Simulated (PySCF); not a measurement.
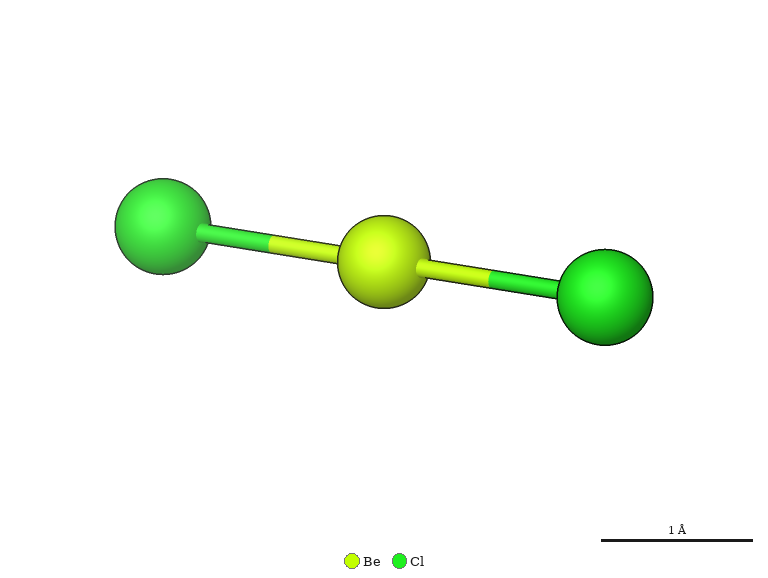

Source: calculation with PySCF.

The picture shows a molecular structure as a ball-and-stick model. Every bond is drawn as one stick, whatever its order.

What does the picture show?

The molecule is BeCl2. The point group is D∞h. All atoms lie on one line. Coordination: 1 Be linear.

Cost: the PySCF run behind this (3 atoms in its input) took 3.6 s on 4 threads (processor not recorded).
